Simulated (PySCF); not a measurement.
## Run report: C7H9B, excited-state calculation

C7H9B, computed with TDDFT PBE0/def2-SVPD, vertical, gas phase, core orbitals frozen in the response (PySCF 2.14.0).

The geometry comes from this level: GFN2-xTB.

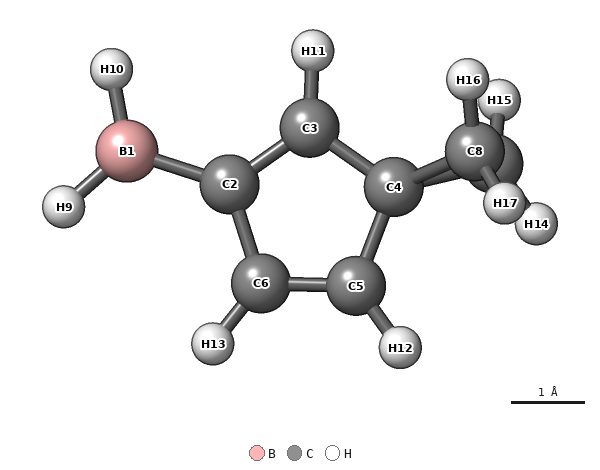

*The structure as given in the input (ball-and-stick view, seen at a tilt; atoms are numbered from 1 in the order of the input).*

Bond lengths as drawn: B–C 1.53 Å, B–H 1.17 Å, C–C 1.34 to 1.52 Å and C–H 1.07 to 1.08 Å.

**Input**
```
{"job": {"kind": "uv", "xc": "PBE0", "basis": "def2-SVPD", "nstates": 6, "ntriplets": 2}, "charge": 0, "multiplicity": 1}
B      2.978309     0.452835    -0.175642
C      1.511756     0.021256    -0.084129
C      0.471535     0.753068     0.412378
C     -0.769226    -0.013935     0.322998
C     -0.367164    -1.293607    -0.281489
C      0.953201    -1.260301    -0.513479
C     -1.860950     0.088838     1.378435
C     -2.109896     0.644907     0.032009
H      3.777851    -0.261299    -0.645143
H      3.299773     1.503677     0.227811
H      0.522823     1.748304     0.816498
H     -1.055703    -2.093975    -0.482415
H      1.548155    -2.043641    -0.947717
H     -2.347281    -0.832100     1.661325
H     -1.681765     0.766727     2.198788
H     -2.107212     1.715963    -0.100523
H     -2.771204     0.115313    -0.636337
```

The first line tells a small driver script what to run in PySCF; the rest is the geometry in Å.

Run on 1 CPU thread, shared host.

Launch command:
```bash
OMP_NUM_THREADS=1 python <driver script> task.json out
```

**Output**
```
coarse grid: 14272 points
cycle   1  E = -296.2778648397  dE =  1.240e+00  |g| = 3.652e-01  |ddm| = 9.410e+00
cycle   2  E = -296.2677246631  dE =  1.014e-02  |g| = 4.273e-01  |ddm| = 2.615e+00
cycle   3  E = -296.3176162120  dE = -4.989e-02  |g| = 1.079e-01  |ddm| = 1.484e+00
cycle   4  E = -296.3202914874  dE = -2.675e-03  |g| = 4.021e-02  |ddm| = 3.502e-01
cycle   5  E = -296.3206844155  dE = -3.929e-04  |g| = 1.389e-02  |ddm| = 1.432e-01
cycle   6  E = -296.3207373463  dE = -5.293e-05  |g| = 2.593e-03  |ddm| = 4.617e-02
cycle   7  E = -296.3207389083  dE = -1.562e-06  |g| = 7.660e-04  |ddm| = 7.519e-03
final grid: 138016 points
cycle   8  E = -296.3665148570  dE = -4.494e-05  |g| = 7.623e-03  |ddm| = 2.436e-01
cycle   9  E = -296.3665083813  dE =  6.476e-06  |g| = 9.139e-03  |ddm| = 4.365e-02
cycle  10  E = -296.3665309602  dE = -2.258e-05  |g| = 1.552e-03  |ddm| = 2.378e-02
cycle  11  E = -296.3665316087  dE = -6.485e-07  |g| = 3.718e-04  |ddm| = 5.624e-03
cycle  12  E = -296.3665316425  dE = -3.372e-08  |g| = 1.019e-04  |ddm| = 1.053e-03
cycle  13  E = -296.3665316448  dE = -2.282e-09  |g| = 3.512e-05  |ddm| = 2.863e-04
cycle  14  E = -296.3665316451  dE = -3.015e-10  |g| = 1.016e-05  |ddm| = 1.111e-04
```

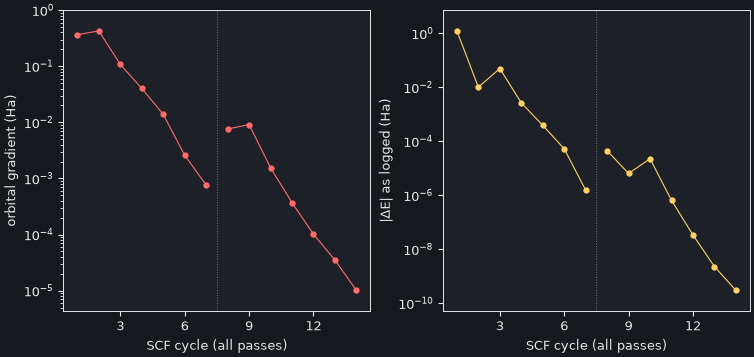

*Convergence of the self-consistent field: orbital gradient and size of the energy change against the SCF cycle. The dotted line marks the change from a coarse to the final integration grid.*

The first 7 cycles use a coarse grid, the final grid takes over at cycle 8, and the field converges after 14 cycles in all.

```
converged SCF energy = -296.3665316451

Static polarisability (au): isotropic 95.639, principal 65.516 86.640 134.760

Singlet excitations
state   eV       nm        f      main configurations
  1   3.8651    320.8   0.01897   H->L 0.97
  2   5.2615    235.6   0.15045   H-1->L 0.71, H->L+1 0.25
  3   5.3867    230.2   0.00141   H-2->L 0.83, H-3->L 0.12
  4   5.5280    224.3   0.00258   H-3->L 0.79, H-4->L 0.11, H-2->L 0.09
  5   5.7467    215.7   0.51256   H->L+1 0.71, H-1->L 0.23
  6   6.2956    196.9   0.00014   H->L+2 0.95

Triplet excitations (Tamm-Dancoff, eV): 2.5292 3.9748
```

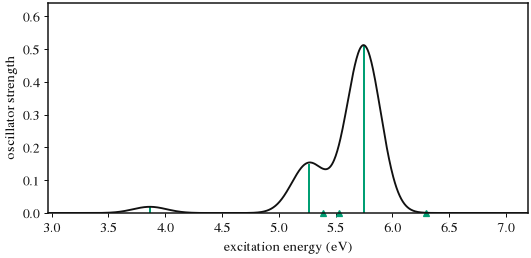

*Computed excitations as sticks (degenerate states added up, dark ones marked on the axis), with a Gaussian envelope of 0.35 eV full width at half maximum, scaled to the tallest.*

Of the 6 states the lowest lies at 3.87 eV (f = 0.019); the strongest line is at 5.75 eV, or 216 nm (f = 0.513).

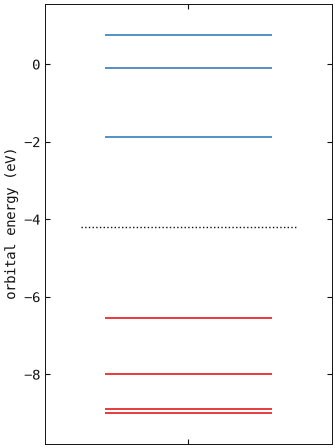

*Orbital energies near the frontier; the dotted line parts filled from empty levels, and levels within 0.02 eV of each other stand side by side.*

Highest filled −6.53 eV, lowest empty −1.87 eV, 4.66 eV apart.

**Summary**

| quantity | value |
| --- | --- |
| outcome | converged |
| total energy | −296.366532 hartree |
| HOMO | −6.53 eV |
| LUMO | −1.87 eV |
| dipole moment | 2.98 D |
| mean polarisability | 95.64 a.u. |
| lowest singlet excitation | 3.87 eV |
| wall time | 61 s |
| peak memory | 0.99 GiB |

Hardware used: one thread of Arm Neoverse N1. The machine was shared with other jobs.
